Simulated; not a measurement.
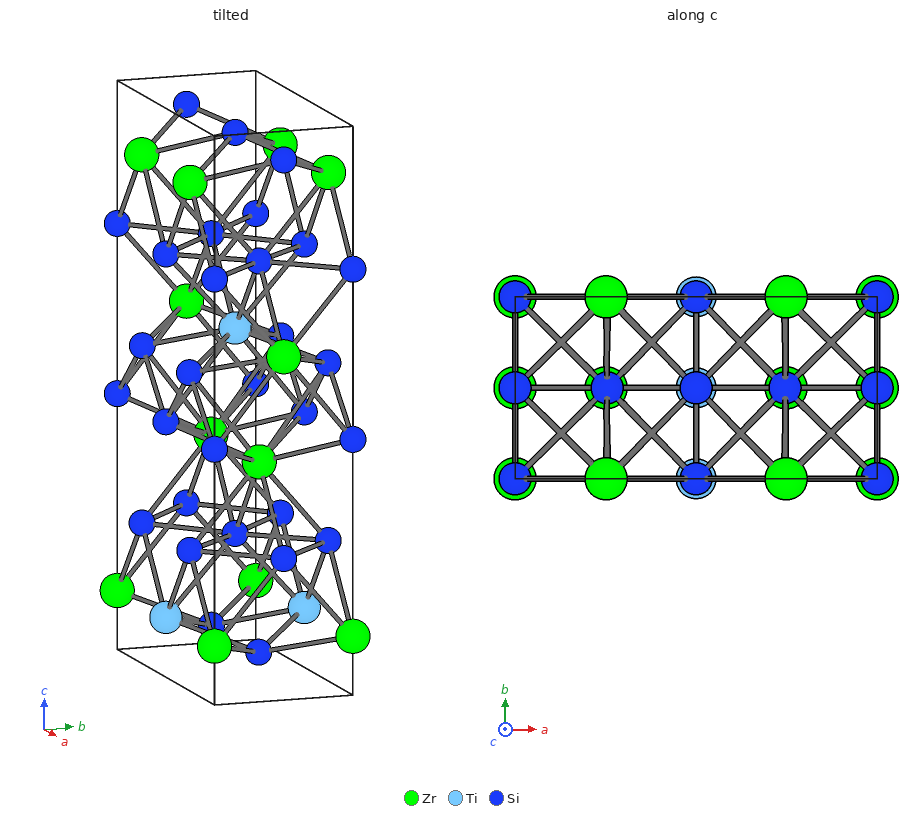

Ball-and-stick drawing of the structure, looking slightly off an axis and along the c axis. The lines enclose the conventional unit cell; boundary atoms appear with their images.

Zr3TiSi8, space group Amm2 (No. 38), a = 7.305 Å, b = 3.670 Å, c = 14.521 Å, α = 90.00°, β = 90.00°, γ = 90.00°. The structure comes from a structure type filled with these elements by a generator (whether the compound takes this form wasn't checked). Earlier steps of the study may have refined or changed the cell and positions. A calculation with the program used it as input.

This one geometry was computed with an electronic-structure code (DFT, plane waves, PAW) at three levels of theory: r2SCAN, PBE and PBEsol.

Which level gives the highest pressure at this volume, and what does that say about its equilibrium volume?

Highest: PBE (0.0 GPa), which points to the largest equilibrium volume. Lowest, with the smallest volume: PBEsol (-3.7 GPa). Levels within 0.5 GPa of each other can't be told apart.

How does the band gap change with the level of theory?

All levels give a metal.

Collect the results in a table.

| level | cutoff (eV) | k-mesh of the run's cell | gap (eV) | pressure (GPa) |
| --- | --- | --- | --- | --- |
| r2SCAN | 500 | 6×10×10 | metal | -1.0 |
| PBE | 420 | 6×10×10 | metal | 0.0 |
| PBEsol | 420 | 6×10×10 | metal | -3.7 |

Gaps are taken on the k-mesh, the band path or extra points of each run.

Wall-clock times with 12 atoms in the input: PBE single point, 1.8 min; PBEsol single point, 2.3 min; r2SCAN single point, 4 min. They ran on 4 threads of Intel Xeon Platinum 8259CL (Skylake/Cascade Lake). The times give a sense of scale, and aren't a controlled comparison. The hosts were shared with other jobs. The program was a development build.
